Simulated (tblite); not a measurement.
Saddle-point search, with input and output: C$_{3}$H$_{10}$O$_{2}$Si$_{2}$

System: C$_{3}$H$_{10}$O$_{2}$Si$_{2}$, SMILES C=CC[SiH2]O[SiH2]O.
Method: GFN2-xTB saddle search (eigenvector following) and harmonic vibrations, gas phase (tblite 0.8.0).

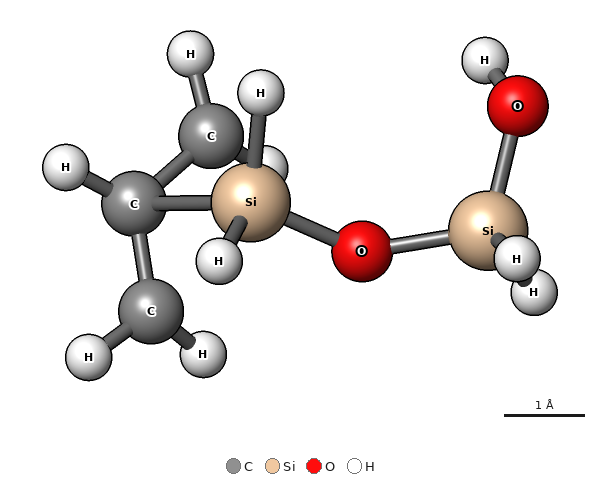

Fig. 1: The structure as given in the input (ball-and-stick view, seen at a tilt).

### Input file
```
{"job": {"xc": "GFN2-xTB", "basis": "xTB", "kind": "saddle"}, "charge": 0, "multiplicity": 1}
C     -1.616634     0.615773    -0.493634
C     -1.990127    -0.225656     0.567663
C     -1.484690    -1.513821     0.738041
Si     0.017769     0.129237     0.950987
O      1.014146    -0.434494    -0.177995
Si     2.403513    -0.012960    -0.907350
O      2.428452     1.554427    -1.306941
H     -2.070990     1.592130    -0.553017
H     -1.395117     0.158927    -1.445563
H     -2.514267     0.222388     1.402165
H     -1.217156    -2.090160    -0.131720
H     -1.801678    -2.085476     1.593868
H      0.466402    -0.459691     2.235728
H      0.202741     1.575671     1.209143
H      2.407077    -0.890516    -2.070501
H      3.497928    -0.130284     0.036165
H      1.652633     1.994506    -1.647038
```

The first line tells a small driver script what to run in tblite; the rest is the geometry in Å.

Machine: 1 CPU thread, shared host.

Command:
```bash
OMP_NUM_THREADS=1 python <driver script> task.json out
```

### Log
```
step      E/eV     max force
  0    -630.69934   0.0613
  1    -630.70352   0.0882
  2    -630.70617   0.1378
  3    -630.70885   0.1273
  4    -630.70899   0.2362
  5    -630.71032   0.0842
  6    -630.71163   0.0546
  7    -630.71319   0.0615
  8    -630.71465   0.0729
  9    -630.71593   0.0795
 10    -630.71713   0.0829
 11    -630.71840   0.0469
 12    -630.71912   0.0861
 13    -630.71898   0.0104
 14    -630.71954   0.0300
 15    -630.71923   0.0051
 16    -630.71956   0.0069
 17    -630.71986   0.0110
 18    -630.72013   0.0105
 19    -630.72046   0.0182
 20    -630.72072   0.0209
 21    -630.72096   0.0102
 22    -630.72109   0.0360
 23    -630.72106   0.0041
lowest wavenumbers (cm-1): -419.5 24.0 52.7 79.1 142.1 169.3
```

### Trajectory as extended XYZ (Å, eV, eV/Å), 6 of the 12 frames kept, from step=0 to step=23
```
17
Properties=species:S:1:pos:R:3:forces:R:3 step=0 energy=-630.69934
C    -1.6166    0.6158   -0.4936    0.0000  -0.0080   0.0140
C    -1.9901   -0.2257    0.5677    0.0080   0.0030   0.0060
C    -1.4847   -1.5138    0.7380   -0.0350  -0.0080  -0.0080
Si    0.0178    0.1292    0.9510   -0.0010   0.0550  -0.0270
O     1.0141   -0.4345   -0.1780   -0.0030  -0.0020  -0.0180
Si    2.4035   -0.0130   -0.9074    0.0110  -0.0020  -0.0010
O     2.4285    1.5544   -1.3069    0.0050   0.0010   0.0100
H    -2.0710    1.5921   -0.5530   -0.0040  -0.0110   0.0080
H    -1.3951    0.1589   -1.4456   -0.0010   0.0030   0.0070
H    -2.5143    0.2224    1.4022    0.0040  -0.0120  -0.0020
H    -1.2172   -2.0902   -0.1317   -0.0010   0.0090   0.0050
H    -1.8017   -2.0855    1.5939    0.0130   0.0080  -0.0050
H     0.4664   -0.4597    2.2357    0.0060  -0.0040   0.0020
H     0.2027    1.5757    1.2091   -0.0180  -0.0150   0.0020
H     2.4071   -0.8905   -2.0705    0.0000  -0.0090   0.0030
H     3.4979   -0.1303    0.0362    0.0170  -0.0020   0.0050
H     1.6526    1.9945   -1.6470    0.0000  -0.0050  -0.0010
17
Properties=species:S:1:pos:R:3:forces:R:3 step=4 energy=-630.70899
C    -1.7938    0.5957   -0.4592   -0.0010  -0.0310   0.0220
C    -2.0205   -0.2574    0.6309    0.0160   0.0310  -0.0130
C    -1.4337   -1.5190    0.7476    0.0010  -0.0250   0.0040
Si   -0.0101    0.1880    0.8238    0.0160  -0.0270  -0.0390
O     0.9053   -0.3308   -0.3964    0.1660   0.0640   0.0010
Si    2.4358   -0.0438   -0.8856   -0.1060  -0.0790   0.0910
O     2.6561    1.5256   -1.2120    0.1510  -0.1390   0.1170
H    -2.2893    1.5528   -0.4682   -0.0010   0.0020   0.0010
H    -1.6391    0.1519   -1.4303   -0.0030   0.0010   0.0270
H    -2.4811    0.1644    1.5152    0.0090   0.0010  -0.0230
H    -1.2348   -2.0811   -0.1503   -0.0010   0.0050   0.0250
H    -1.6436   -2.1065    1.6264    0.0100   0.0160  -0.0300
H     0.5560   -0.3445    2.0897   -0.0100   0.0060  -0.0260
H     0.1395    1.6463    1.0456   -0.0030  -0.0030  -0.0030
H     2.5122   -0.8898   -2.0714   -0.0030   0.0270   0.0470
H     3.3804   -0.2956    0.1942   -0.0940   0.0200  -0.1010
H     1.9608    2.0438   -1.6000   -0.1480   0.1330  -0.1010
17
Properties=species:S:1:pos:R:3:forces:R:3 step=8 energy=-630.71465
C    -1.8392    0.5730   -0.4566   -0.0010  -0.0090   0.0090
C    -2.0268   -0.2746    0.6431    0.0070   0.0020  -0.0060
C    -1.4080   -1.5219    0.7605   -0.0020   0.0050   0.0010
Si   -0.0277    0.2193    0.8002   -0.0050   0.0050   0.0090
O     0.8807   -0.2827   -0.4296    0.0120   0.0030  -0.0060
Si    2.4221   -0.0554   -0.8896    0.0240   0.0490  -0.0100
O     2.7408    1.5141   -1.1329   -0.0250  -0.0680   0.0080
H    -2.3536    1.5202   -0.4651    0.0000  -0.0040   0.0010
H    -1.6869    0.1251   -1.4252    0.0000  -0.0010   0.0020
H    -2.4824    0.1449    1.5303    0.0000   0.0010  -0.0010
H    -1.2137   -2.0878   -0.1355    0.0010   0.0000   0.0030
H    -1.5916   -2.1070    1.6459    0.0020   0.0050  -0.0040
H     0.5632   -0.2846    2.0646   -0.0030   0.0030  -0.0050
H     0.0976    1.6837    1.0000   -0.0020  -0.0050  -0.0020
H     2.4668   -0.8514   -2.1101    0.0020   0.0200   0.0220
H     3.3400   -0.3984    0.1811   -0.0280   0.0080  -0.0320
H     2.1187    2.0834   -1.5811    0.0170  -0.0140   0.0120
17
Properties=species:S:1:pos:R:3:forces:R:3 step=14 energy=-630.71954
C    -1.9059    0.5118   -0.4780   -0.0010  -0.0030   0.0030
C    -2.0313   -0.2944    0.6597    0.0030   0.0000  -0.0020
C    -1.3600   -1.5115    0.8105   -0.0010   0.0020   0.0000
Si   -0.0510    0.2802    0.7381   -0.0010   0.0020   0.0020
O     0.8390   -0.2286   -0.5027    0.0050   0.0010  -0.0010
Si    2.4009   -0.0820   -0.9242    0.0150   0.0200  -0.0010
O     2.8674    1.4676   -0.9423   -0.0230  -0.0170  -0.0090
H    -2.4535    1.4394   -0.5105    0.0000  -0.0020   0.0000
H    -1.7589    0.0311   -1.4314    0.0000   0.0000   0.0010
H    -2.4789    0.1450    1.5413    0.0000   0.0000   0.0000
H    -1.1712   -2.1075   -0.0671    0.0000   0.0000   0.0010
H    -1.4993   -2.0659    1.7233    0.0010   0.0020  -0.0020
H     0.5812   -0.1382    2.0126   -0.0010   0.0020  -0.0030
H     0.0322    1.7574    0.8642   -0.0010  -0.0020  -0.0010
H     2.3910   -0.7025   -2.2426    0.0010   0.0090   0.0130
H     3.2717   -0.6495    0.0873   -0.0130   0.0070  -0.0150
H     2.3265    2.1477   -1.3383    0.0150  -0.0210   0.0130
17
Properties=species:S:1:pos:R:3:forces:R:3 step=18 energy=-630.72013
C    -1.9172    0.5005   -0.4817    0.0000  -0.0010   0.0010
C    -2.0315   -0.2978    0.6624    0.0010   0.0000  -0.0010
C    -1.3503   -1.5087    0.8193    0.0000   0.0010   0.0000
Si   -0.0555    0.2919    0.7271   -0.0010   0.0010   0.0010
O     0.8324   -0.2186   -0.5144    0.0020   0.0010  -0.0010
Si    2.3968   -0.0863   -0.9313    0.0050   0.0070   0.0000
O     2.8884    1.4546   -0.9079   -0.0080  -0.0060  -0.0030
H    -2.4711    1.4241   -0.5186    0.0000  -0.0010   0.0000
H    -1.7703    0.0140   -1.4321    0.0000   0.0000   0.0000
H    -2.4784    0.1451    1.5426    0.0000   0.0000   0.0000
H    -1.1617   -2.1101   -0.0546    0.0000   0.0000   0.0010
H    -1.4819   -2.0573    1.7368    0.0010   0.0010   0.0000
H     0.5829   -0.1099    2.0036    0.0000   0.0010  -0.0010
H     0.0196    1.7710    0.8388   -0.0010  -0.0010  -0.0010
H     2.3787   -0.6715   -2.2651    0.0000   0.0040   0.0040
H     3.2575   -0.6941    0.0646   -0.0050   0.0020  -0.0060
H     2.3615    2.1532   -1.2895    0.0060  -0.0070   0.0050
17
Properties=species:S:1:pos:R:3:forces:R:3 step=23 energy=-630.72106
C    -1.9459    0.4714   -0.4905    0.0000   0.0000   0.0000
C    -2.0317   -0.3067    0.6694    0.0000   0.0000   0.0000
C    -1.3242   -1.5008    0.8414    0.0000   0.0000   0.0000
Si   -0.0676    0.3230    0.6994    0.0000   0.0000   0.0000
O     0.8158   -0.1914   -0.5437    0.0010   0.0000   0.0000
Si    2.3856   -0.0970   -0.9498    0.0020   0.0020   0.0000
O     2.9418    1.4163   -0.8205   -0.0020  -0.0020  -0.0010
H    -2.5168    1.3839   -0.5384    0.0000   0.0000   0.0000
H    -1.7984   -0.0294   -1.4332    0.0000   0.0000   0.0000
H    -2.4775    0.1443    1.5460    0.0000   0.0000   0.0000
H    -1.1349   -2.1153   -0.0233    0.0000   0.0000   0.0000
H    -1.4360   -2.0347    1.7703    0.0000   0.0000   0.0000
H     0.5855   -0.0352    1.9807    0.0000   0.0000   0.0000
H    -0.0146    1.8064    0.7734    0.0000   0.0000   0.0000
H     2.3490   -0.5891   -2.3202    0.0000   0.0010   0.0010
H     3.2177   -0.8063    0.0021   -0.0020   0.0010  -0.0020
H     2.4523    2.1605   -1.1630    0.0020  -0.0030   0.0020
```

### Results in brief

```json
{"quantity": "outcome", "value": "converged"}
{"quantity": "total energy", "value": "−630.7211 eV"}
{"quantity": "point group", "value": "C1"}
{"quantity": "wall time", "value": "19 s"}
{"quantity": "peak memory", "value": "0.2 GiB"}
```

Hardware: one thread of Intel Xeon Platinum 8175M. The machine was shared with other jobs.
